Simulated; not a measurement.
## Run report: BSiH₄F₃, molecular dynamics (part 1 of 4)

BSiH₄F₃, computed with UKS B3LYP-D4/def2-SVP.

It belongs to a series of runs on one base structure; here: dynamics from the highest image of the converged band. Figures and captions count atoms from 1; the log counts them from 0 in places.

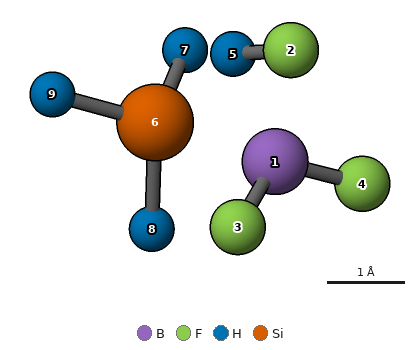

Fig. 1: The input geometry (ball-and-stick view, seen at a tilt; atoms are numbered from 1 in the order of the input).

Key numbers

- outcome: finished
- mean temperature over the second half: 2481 K
- trajectory: 198 steps, 99 fs
- ensemble: nve
- temperature in the input: 300.0 K
- time step: 0.5 fs
- potential energy (last step): −16765.1507 eV
- mean-field energy (last step): −16764.9991 eV
- largest force (length of the vector) (last step): 5.336 eV/Å
- hardware: 2 threads of Arm Neoverse V2, 24 GiB of memory available, shared host
- wall time: 9.4 min (CPU time 18 min)
- peak memory: 0.26 GiB

Notes

So short a trajectory is not equilibrated.

The input
```yaml
crystal:
  periodic: [false, false, false]
  atoms:
    - { symbol: B, position_ang: [-0.406455, 0.411023, -0.935053] }
    - { symbol: F, position_ang: [0.952318, 1.310403, -1.204718] }
    - { symbol: F, position_ang: [-0.489153, -0.492521, -1.910969] }
    - { symbol: F, position_ang: [-1.415863, 1.258146, -0.737086] }
    - { symbol: H, position_ang: [0.929114, 0.681791, -0.286221] }
    - { symbol: Si, position_ang: [0.11891, -0.583664, 0.966485] }
    - { symbol: H, position_ang: [0.240566, 0.294166, 2.163987] }
    - { symbol: H, position_ang: [-1.174788, -1.32136, 1.018435] }
    - { symbol: H, position_ang: [1.245351, -1.557984, 0.925039] }
magnetization:
  spin_polarized: true
basis:
  gaussian: { orbitals: def2-SVP }
hamiltonian:
  xc: b3lyp
  dispersion: d4
md:
  timestep: 0.5
  n_steps: 198
  ensemble: nve
  temperature: 300.0
  initial_velocities: maxwell_boltzmann
  seed: 10547
```

Command:
```bash
dft run input.yaml --threads 2 --pin off --max-ram 3072MiB --backend cpu --events-out ev --progress --plain --runs-dir out
```

The program's output
```
Engine: dft, aarch64-unknown-linux-gnu
Functional definition: B3LYP
  parameter a0 = 0.2
  parameter ax = 0.72
  parameter ac = 0.81
  exchange = (1 - a0 - ax)*slater_x + ax*b88_x + a0*exact_x
  correlation = (1 - ac)*vwn_rpa_c + ac*lyp_c
979 factors; integrals over basis functions are off by at most 2.9e-4 eV
mean field evaluation 1: about -16760.3277 eV, gradient 2.9e1 eV
mean field evaluation 2: about -16757.6201 eV, gradient 4.3e1 eV
mean field evaluation 4: about -16762.8094 eV, gradient 1.1e0 eV
mean field evaluation 8: about -16762.8460 eV, gradient 1.2e-2 eV
mean field -16762.84600226 eV, -616.0232283179 hartree, gradient 7.7e-5 eV, S^2 0.000000; 0 other end points of the search recorded, 0 dependent functions left out
the calculation of the forces begins
reference -16762.84623099 eV, -616.0232367235 hartree; 25, 25 occupied and 69, 69 virtual orbitals, 979 factors
md step     0: t =     0.00 fs  T =   300.0 K  F+E_penalty+E_count = -16763.08786683 eV  E_kin = 0.271446 eV  conserved = -16762.81642083 eV  (27 SCF iters)
these checks for a lower state are left out or cut short: starts, cluster_reference, orbital_swaps, neighbouring_geometries, increment
979 factors; integrals over basis functions are off by at most 2.9e-4 eV
mean field evaluation 16: about -16762.8081 eV, gradient 6.3e-1 eV
mean field -16762.84186605 eV, -616.0230763151 hartree, gradient 1.5e-5 eV, S^2 0.000000; 0 other end points of the search recorded, 0 dependent functions left out
the calculation of the forces begins
reference -16762.84209449 eV, -616.0230847102 hartree; 25, 25 occupied and 69, 69 virtual orbitals, 979 factors
md step     1: t =     0.50 fs  T =   295.4 K  F+E_penalty+E_count = -16763.08369644 eV  E_kin = 0.267280 eV  conserved = -16762.81641634 eV  (32 SCF iters, 3 dispersion substeps)
[... from here on the SCF iterations and repeated set-up lines of each step are left out, up to the last step ...]
md step     2: t =     1.00 fs  T =   282.1 K  F+E_penalty+E_count = -16763.07160710 eV  E_kin = 0.255278 eV  conserved = -16762.81632948 eV  (32 SCF iters, 3 dispersion substeps)
md step     3: t =     1.50 fs  T =   261.9 K  F+E_penalty+E_count = -16763.05310141 eV  E_kin = 0.236934 eV  conserved = -16762.81616747 eV  (32 SCF iters, 3 dispersion substeps)
md step     4: t =     2.00 fs  T =   237.5 K  F+E_penalty+E_count = -16763.03084021 eV  E_kin = 0.214883 eV  conserved = -16762.81595696 eV  (32 SCF iters, 3 dispersion substeps)
md step     5: t =     2.50 fs  T =   212.7 K  F+E_penalty+E_count = -16763.00820309 eV  E_kin = 0.192460 eV  conserved = -16762.81574326 eV  (32 SCF iters, 3 dispersion substeps)
md step     6: t =     3.00 fs  T =   191.2 K  F+E_penalty+E_count = -16762.98858205 eV  E_kin = 0.173004 eV  conserved = -16762.81557807 eV  (32 SCF iters, 3 dispersion substeps)
md step     7: t =     3.50 fs  T =   175.8 K  F+E_penalty+E_count = -16762.97458496 eV  E_kin = 0.159082 eV  conserved = -16762.81550314 eV  (33 SCF iters, 3 dispersion substeps)
md step     8: t =     4.00 fs  T =   167.8 K  F+E_penalty+E_count = -16762.96739545 eV  E_kin = 0.151860 eV  conserved = -16762.81553565 eV  (27 SCF iters, 3 dispersion substeps)
md step     9: t =     4.50 fs  T =   166.7 K  F+E_penalty+E_count = -16762.96651294 eV  E_kin = 0.150851 eV  conserved = -16762.81566192 eV  (27 SCF iters, 3 dispersion substeps)
md step    10: t =     5.00 fs  T =   170.3 K  F+E_penalty+E_count = -16762.96996479 eV  E_kin = 0.154123 eV  conserved = -16762.81584142 eV  (27 SCF iters, 3 dispersion substeps)
md step    11: t =     5.50 fs  T =   175.6 K  F+E_penalty+E_count = -16762.97491312 eV  E_kin = 0.158889 eV  conserved = -16762.81602448 eV  (33 SCF iters, 3 dispersion substeps)
md step    12: t =     6.00 fs  T =   179.3 K  F+E_penalty+E_count = -16762.97842746 eV  E_kin = 0.162261 eV  conserved = -16762.81616622 eV  (33 SCF iters, 3 dispersion substeps)
md step    13: t =     6.50 fs  T =   179.0 K  F+E_penalty+E_count = -16762.97818602 eV  E_kin = 0.161947 eV  conserved = -16762.81623914 eV  (33 SCF iters, 3 dispersion substeps)
md step    14: t =     7.00 fs  T =   173.2 K  F+E_penalty+E_count = -16762.97292353 eV  E_kin = 0.156688 eV  conserved = -16762.81623526 eV  (33 SCF iters, 3 dispersion substeps)
md step    15: t =     7.50 fs  T =   161.8 K  F+E_penalty+E_count = -16762.96257253 eV  E_kin = 0.146408 eV  conserved = -16762.81616412 eV  (33 SCF iters, 3 dispersion substeps)
md step    16: t =     8.00 fs  T =   146.0 K  F+E_penalty+E_count = -16762.94813779 eV  E_kin = 0.132091 eV  conserved = -16762.81604641 eV  (27 SCF iters, 3 dispersion substeps)
md step    17: t =     8.50 fs  T =   127.6 K  F+E_penalty+E_count = -16762.93139844 eV  E_kin = 0.115495 eV  conserved = -16762.81590359 eV  (30 SCF iters, 3 dispersion substeps)
md step    18: t =     9.00 fs  T =   109.2 K  F+E_penalty+E_count = -16762.91455158 eV  E_kin = 0.098793 eV  conserved = -16762.81575858 eV  (25 SCF iters, 3 dispersion substeps)
md step    19: t =     9.50 fs  T =    93.1 K  F+E_penalty+E_count = -16762.89985691 eV  E_kin = 0.084227 eV  conserved = -16762.81562949 eV  (26 SCF iters, 3 dispersion substeps)
md step    20: t =    10.00 fs  T =    81.6 K  F+E_penalty+E_count = -16762.88934188 eV  E_kin = 0.073812 eV  conserved = -16762.81553006 eV  (26 SCF iters, 3 dispersion substeps)
md step    21: t =    10.50 fs  T =    76.4 K  F+E_penalty+E_count = -16762.88457826 eV  E_kin = 0.069109 eV  conserved = -16762.81546924 eV  (26 SCF iters, 3 dispersion substeps)
md step    22: t =    11.00 fs  T =    78.6 K  F+E_penalty+E_count = -16762.88653414 eV  E_kin = 0.071083 eV  conserved = -16762.81545131 eV  (26 SCF iters, 3 dispersion substeps)
md step    23: t =    11.50 fs  T =    88.4 K  F+E_penalty+E_count = -16762.89549672 eV  E_kin = 0.080020 eV  conserved = -16762.81547698 eV  (27 SCF iters, 3 dispersion substeps)
md step    24: t =    12.00 fs  T =   105.6 K  F+E_penalty+E_count = -16762.91105933 eV  E_kin = 0.095516 eV  conserved = -16762.81554318 eV  (27 SCF iters, 3 dispersion substeps)
md step    25: t =    12.50 fs  T =   128.8 K  F+E_penalty+E_count = -16762.93217309 eV  E_kin = 0.116530 eV  conserved = -16762.81564303 eV  (27 SCF iters, 3 dispersion substeps)
md step    26: t =    13.00 fs  T =   156.4 K  F+E_penalty+E_count = -16762.95726601 eV  E_kin = 0.141501 eV  conserved = -16762.81576465 eV  (27 SCF iters, 3 dispersion substeps)
md step    27: t =    13.50 fs  T =   186.3 K  F+E_penalty+E_count = -16762.98443782 eV  E_kin = 0.168547 eV  conserved = -16762.81589109 eV  (33 SCF iters, 3 dispersion substeps)
md step    28: t =    14.00 fs  T =   216.3 K  F+E_penalty+E_count = -16763.01173408 eV  E_kin = 0.195733 eV  conserved = -16762.81600126 eV  (33 SCF iters, 3 dispersion substeps)
md step    29: t =    14.50 fs  T =   244.7 K  F+E_penalty+E_count = -16763.03748945 eV  E_kin = 0.221420 eV  conserved = -16762.81606939 eV  (33 SCF iters, 3 dispersion substeps)
md step    30: t =    15.00 fs  T =   270.4 K  F+E_penalty+E_count = -16763.06072197 eV  E_kin = 0.244649 eV  conserved = -16762.81607332 eV  (32 SCF iters, 3 dispersion substeps)
md step    31: t =    15.50 fs  T =   293.4 K  F+E_penalty+E_count = -16763.08150167 eV  E_kin = 0.265508 eV  conserved = -16762.81599389 eV  (32 SCF iters, 3 dispersion substeps)
md step    32: t =    16.00 fs  T =   315.4 K  F+E_penalty+E_count = -16763.10122383 eV  E_kin = 0.285397 eV  conserved = -16762.81582698 eV  (32 SCF iters, 3 dispersion substeps)
md step    33: t =    16.50 fs  T =   339.4 K  F+E_penalty+E_count = -16763.12265997 eV  E_kin = 0.307071 eV  conserved = -16762.81558852 eV  (32 SCF iters, 3 dispersion substeps)
md step    34: t =    17.00 fs  T =   369.6 K  F+E_penalty+E_count = -16763.14969826 eV  E_kin = 0.334381 eV  conserved = -16762.81531718 eV  (32 SCF iters, 3 dispersion substeps)
md step    35: t =    17.50 fs  T =   410.8 K  F+E_penalty+E_count = -16763.18674194 eV  E_kin = 0.371672 eV  conserved = -16762.81507027 eV  (32 SCF iters, 3 dispersion substeps)
md step    36: t =    18.00 fs  T =   467.4 K  F+E_penalty+E_count = -16763.23783747 eV  E_kin = 0.422926 eV  conserved = -16762.81491140 eV  (32 SCF iters, 3 dispersion substeps)
md step    37: t =    18.50 fs  T =   542.4 K  F+E_penalty+E_count = -16763.30571383 eV  E_kin = 0.490817 eV  conserved = -16762.81489687 eV  (31 SCF iters, 3 dispersion substeps)
md step    38: t =    19.00 fs  T =   636.5 K  F+E_penalty+E_count = -16763.39095460 eV  E_kin = 0.575892 eV  conserved = -16762.81506229 eV  (30 SCF iters, 3 dispersion substeps)
md step    39: t =    19.50 fs  T =   747.2 K  F+E_penalty+E_count = -16763.49149360 eV  E_kin = 0.676076 eV  conserved = -16762.81541730 eV  (31 SCF iters, 3 dispersion substeps)
md step    40: t =    20.00 fs  T =   869.3 K  F+E_penalty+E_count = -16763.60252483 eV  E_kin = 0.786581 eV  conserved = -16762.81594378 eV  (31 SCF iters, 3 dispersion substeps)
md step    41: t =    20.50 fs  T =   995.0 K  F+E_penalty+E_count = -16763.71685269 eV  E_kin = 0.900260 eV  conserved = -16762.81659295 eV  (30 SCF iters, 3 dispersion substeps)
md step    42: t =    21.00 fs  T =  1114.5 K  F+E_penalty+E_count = -16763.82572226 eV  E_kin = 1.008448 eV  conserved = -16762.81727476 eV  (30 SCF iters, 3 dispersion substeps)
md step    43: t =    21.50 fs  T =  1218.4 K  F+E_penalty+E_count = -16763.92026159 eV  E_kin = 1.102415 eV  conserved = -16762.81784686 eV  (30 SCF iters, 3 dispersion substeps)
md step    44: t =    22.00 fs  T =  1299.2 K  F+E_penalty+E_count = -16763.99367347 eV  E_kin = 1.175555 eV  conserved = -16762.81811836 eV  (30 SCF iters, 3 dispersion substeps)
md step    45: t =    22.50 fs  T =  1355.1 K  F+E_penalty+E_count = -16764.04400293 eV  E_kin = 1.226086 eV  conserved = -16762.81791649 eV  (30 SCF iters, 3 dispersion substeps)
md step    46: t =    23.00 fs  T =  1391.7 K  F+E_penalty+E_count = -16764.07647568 eV  E_kin = 1.259265 eV  conserved = -16762.81721041 eV  (29 SCF iters, 3 dispersion substeps)
md step    47: t =    23.50 fs  T =  1422.7 K  F+E_penalty+E_count = -16764.10355803 eV  E_kin = 1.287312 eV  conserved = -16762.81624652 eV  (29 SCF iters, 3 dispersion substeps)
md step    48: t =    24.00 fs  T =  1464.9 K  F+E_penalty+E_count = -16764.14097022 eV  E_kin = 1.325443 eV  conserved = -16762.81552772 eV  (29 SCF iters, 3 dispersion substeps)
md step    49: t =    24.50 fs  T =  1530.2 K  F+E_penalty+E_count = -16764.20012774 eV  E_kin = 1.384569 eV  conserved = -16762.81555844 eV  (29 SCF iters, 3 dispersion substeps)
md step    50: t =    25.00 fs  T =  1618.4 K  F+E_penalty+E_count = -16764.28085382 eV  E_kin = 1.464373 eV  conserved = -16762.81648129 eV  (29 SCF iters, 3 dispersion substeps)
md step    51: t =    25.50 fs  T =  1714.7 K  F+E_penalty+E_count = -16764.36945646 eV  E_kin = 1.551512 eV  conserved = -16762.81794448 eV  (29 SCF iters, 3 dispersion substeps)
md step    52: t =    26.00 fs  T =  1795.6 K  F+E_penalty+E_count = -16764.44400406 eV  E_kin = 1.624669 eV  conserved = -16762.81933490 eV  (29 SCF iters, 3 dispersion substeps)
md step    53: t =    26.50 fs  T =  1838.4 K  F+E_penalty+E_count = -16764.48354578 eV  E_kin = 1.663408 eV  conserved = -16762.82013820 eV  (29 SCF iters, 3 dispersion substeps)
md step    54: t =    27.00 fs  T =  1830.1 K  F+E_penalty+E_count = -16764.47601636 eV  E_kin = 1.655867 eV  conserved = -16762.82014942 eV  (29 SCF iters, 3 dispersion substeps)
md step    55: t =    27.50 fs  T =  1770.7 K  F+E_penalty+E_count = -16764.42161945 eV  E_kin = 1.602166 eV  conserved = -16762.81945329 eV  (29 SCF iters, 3 dispersion substeps)
md step    56: t =    28.00 fs  T =  1672.6 K  F+E_penalty+E_count = -16764.33170857 eV  E_kin = 1.513402 eV  conserved = -16762.81830668 eV  (29 SCF iters, 3 dispersion substeps)
md step    57: t =    28.50 fs  T =  1555.9 K  F+E_penalty+E_count = -16764.22484545 eV  E_kin = 1.407824 eV  conserved = -16762.81702172 eV  (29 SCF iters, 3 dispersion substeps)
md step    58: t =    29.00 fs  T =  1443.3 K  F+E_penalty+E_count = -16764.12184778 eV  E_kin = 1.305961 eV  conserved = -16762.81588631 eV  (29 SCF iters, 3 dispersion substeps)
md step    59: t =    29.50 fs  T =  1355.0 K  F+E_penalty+E_count = -16764.04117898 eV  E_kin = 1.226074 eV  conserved = -16762.81510485 eV  (27 SCF iters, 3 dispersion substeps)
md step    60: t =    30.00 fs  T =  1305.0 K  F+E_penalty+E_count = -16763.99560710 eV  E_kin = 1.180830 eV  conserved = -16762.81477744 eV  (29 SCF iters, 3 dispersion substeps)
md step    61: t =    30.50 fs  T =  1299.3 K  F+E_penalty+E_count = -16763.99055972 eV  E_kin = 1.175660 eV  conserved = -16762.81489928 eV  (29 SCF iters, 3 dispersion substeps)
md step    62: t =    31.00 fs  T =  1336.0 K  F+E_penalty+E_count = -16764.02418969 eV  E_kin = 1.208805 eV  conserved = -16762.81538506 eV  (29 SCF iters, 3 dispersion substeps)
md step    63: t =    31.50 fs  T =  1406.7 K  F+E_penalty+E_count = -16764.08889924 eV  E_kin = 1.272812 eV  conserved = -16762.81608695 eV  (29 SCF iters, 3 dispersion substeps)
md step    64: t =    32.00 fs  T =  1500.0 K  F+E_penalty+E_count = -16764.17408545 eV  E_kin = 1.357266 eV  conserved = -16762.81681909 eV  (29 SCF iters, 3 dispersion substeps)
md step    65: t =    32.50 fs  T =  1604.2 K  F+E_penalty+E_count = -16764.26894107 eV  E_kin = 1.451532 eV  conserved = -16762.81740940 eV  (29 SCF iters, 3 dispersion substeps)
md step    66: t =    33.00 fs  T =  1708.3 K  F+E_penalty+E_count = -16764.36336606 eV  E_kin = 1.545705 eV  conserved = -16762.81766063 eV  (29 SCF iters, 3 dispersion substeps)
md step    67: t =    33.50 fs  T =  1806.2 K  F+E_penalty+E_count = -16764.45180125 eV  E_kin = 1.634330 eV  conserved = -16762.81747130 eV  (29 SCF iters, 3 dispersion substeps)
md step    68: t =    34.00 fs  T =  1900.7 K  F+E_penalty+E_count = -16764.53681539 eV  E_kin = 1.719771 eV  conserved = -16762.81704402 eV  (29 SCF iters, 3 dispersion substeps)
md step    69: t =    34.50 fs  T =  1998.4 K  F+E_penalty+E_count = -16764.62492436 eV  E_kin = 1.808177 eV  conserved = -16762.81674707 eV  (29 SCF iters, 3 dispersion substeps)
md step    70: t =    35.00 fs  T =  2103.5 K  F+E_penalty+E_count = -16764.72022823 eV  E_kin = 1.903322 eV  conserved = -16762.81690578 eV  (29 SCF iters, 3 dispersion substeps)
md step    71: t =    35.50 fs  T =  2212.6 K  F+E_penalty+E_count = -16764.81960455 eV  E_kin = 2.002024 eV  conserved = -16762.81758052 eV  (29 SCF iters, 3 dispersion substeps)
md step    72: t =    36.00 fs  T =  2313.6 K  F+E_penalty+E_count = -16764.91194461 eV  E_kin = 2.093435 eV  conserved = -16762.81850966 eV  (29 SCF iters, 3 dispersion substeps)
md step    73: t =    36.50 fs  T =  2390.3 K  F+E_penalty+E_count = -16764.98208463 eV  E_kin = 2.162798 eV  conserved = -16762.81928695 eV  (29 SCF iters, 3 dispersion substeps)
md step    74: t =    37.00 fs  T =  2428.5 K  F+E_penalty+E_count = -16765.01693018 eV  E_kin = 2.197324 eV  conserved = -16762.81960588 eV  (29 SCF iters, 3 dispersion substeps)
md step    75: t =    37.50 fs  T =  2421.3 K  F+E_penalty+E_count = -16765.01021504 eV  E_kin = 2.190826 eV  conserved = -16762.81938921 eV  (30 SCF iters, 3 dispersion substeps)
md step    76: t =    38.00 fs  T =  2370.8 K  F+E_penalty+E_count = -16764.96393875 eV  E_kin = 2.145190 eV  conserved = -16762.81874867 eV  (30 SCF iters, 3 dispersion substeps)
md step    77: t =    38.50 fs  T =  2286.6 K  F+E_penalty+E_count = -16764.88687136 eV  E_kin = 2.068989 eV  conserved = -16762.81788218 eV  (30 SCF iters, 3 dispersion substeps)
md step    78: t =    39.00 fs  T =  2182.4 K  F+E_penalty+E_count = -16764.79164706 eV  E_kin = 1.974668 eV  conserved = -16762.81697953 eV  (27 SCF iters, 3 dispersion substeps)
md step    79: t =    39.50 fs  T =  2073.0 K  F+E_penalty+E_count = -16764.69185913 eV  E_kin = 1.875688 eV  conserved = -16762.81617162 eV  (30 SCF iters, 3 dispersion substeps)
md step    80: t =    40.00 fs  T =  1972.1 K  F+E_penalty+E_count = -16764.59990852 eV  E_kin = 1.784374 eV  conserved = -16762.81553410 eV  (30 SCF iters, 3 dispersion substeps)
md step    81: t =    40.50 fs  T =  1890.6 K  F+E_penalty+E_count = -16764.52571845 eV  E_kin = 1.710622 eV  conserved = -16762.81509635 eV  (31 SCF iters, 3 dispersion substeps)
md step    82: t =    41.00 fs  T =  1836.1 K  F+E_penalty+E_count = -16764.47617056 eV  E_kin = 1.661312 eV  conserved = -16762.81485894 eV  (30 SCF iters, 3 dispersion substeps)
md step    83: t =    41.50 fs  T =  1812.7 K  F+E_penalty+E_count = -16764.45501768 eV  E_kin = 1.640210 eV  conserved = -16762.81480736 eV  (32 SCF iters, 3 dispersion substeps)
md step    84: t =    42.00 fs  T =  1821.5 K  F+E_penalty+E_count = -16764.46306561 eV  E_kin = 1.648145 eV  conserved = -16762.81492071 eV  (30 SCF iters, 3 dispersion substeps)
md step    85: t =    42.50 fs  T =  1860.4 K  F+E_penalty+E_count = -16764.49848036 eV  E_kin = 1.683305 eV  conserved = -16762.81517508 eV  (32 SCF iters, 3 dispersion substeps)
md step    86: t =    43.00 fs  T =  1924.8 K  F+E_penalty+E_count = -16764.55715564 eV  E_kin = 1.741613 eV  conserved = -16762.81554304 eV  (31 SCF iters, 3 dispersion substeps)
md step    87: t =    43.50 fs  T =  2008.3 K  F+E_penalty+E_count = -16764.63314359 eV  E_kin = 1.817151 eV  conserved = -16762.81599233 eV  (31 SCF iters, 3 dispersion substeps)
md step    88: t =    44.00 fs  T =  2102.8 K  F+E_penalty+E_count = -16764.71918123 eV  E_kin = 1.902698 eV  conserved = -16762.81648295 eV  (31 SCF iters, 3 dispersion substeps)
md step    89: t =    44.50 fs  T =  2199.8 K  F+E_penalty+E_count = -16764.80735092 eV  E_kin = 1.990385 eV  conserved = -16762.81696641 eV  (31 SCF iters, 3 dispersion substeps)
md step    90: t =    45.00 fs  T =  2290.5 K  F+E_penalty+E_count = -16764.88988595 eV  E_kin = 2.072502 eV  conserved = -16762.81738362 eV  (30 SCF iters, 3 dispersion substeps)
md step    91: t =    45.50 fs  T =  2367.8 K  F+E_penalty+E_count = -16764.96011127 eV  E_kin = 2.142438 eV  conserved = -16762.81767307 eV  (30 SCF iters, 3 dispersion substeps)
md step    92: t =    46.00 fs  T =  2426.6 K  F+E_penalty+E_count = -16765.01342379 eV  E_kin = 2.195644 eV  conserved = -16762.81778005 eV  (30 SCF iters, 3 dispersion substeps)
md step    93: t =    46.50 fs  T =  2465.1 K  F+E_penalty+E_count = -16765.04814182 eV  E_kin = 2.230469 eV  conserved = -16762.81767298 eV  (30 SCF iters, 3 dispersion substeps)
md step    94: t =    47.00 fs  T =  2485.1 K  F+E_penalty+E_count = -16765.06596800 eV  E_kin = 2.248606 eV  conserved = -16762.81736157 eV  (30 SCF iters, 3 dispersion substeps)
md step    95: t =    47.50 fs  T =  2492.1 K  F+E_penalty+E_count = -16765.07177829 eV  E_kin = 2.254861 eV  conserved = -16762.81691762 eV  (30 SCF iters, 3 dispersion substeps)
md step    96: t =    48.00 fs  T =  2493.3 K  F+E_penalty+E_count = -16765.07248063 eV  E_kin = 2.256008 eV  conserved = -16762.81647254 eV  (27 SCF iters, 3 dispersion substeps)
md step    97: t =    48.50 fs  T =  2496.4 K  F+E_penalty+E_count = -16765.07498859 eV  E_kin = 2.258806 eV  conserved = -16762.81618273 eV  (30 SCF iters, 3 dispersion substeps)
```
